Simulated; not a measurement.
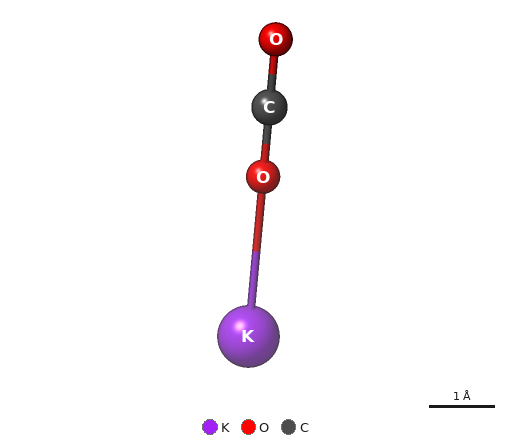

Atoms fade into the background with distance from the viewer. Charge +1, singlet. Computed geometry: PBE0-D4/def2-TZVP optimisation. Masses are those of the most abundant isotopes; constants are for the rigid equilibrium geometry.

**Classify the rotor and give the rotational constants (MHz).**

A linear rotor (C∞v) with B = 1445 MHz.

Run time: the PBE0-D4/def2-TZVP relaxation behind this (4 atoms in its input) took 10 s (wall time) on 2 threads of Arm Neoverse V1. The host was shared, and the program was a development build.
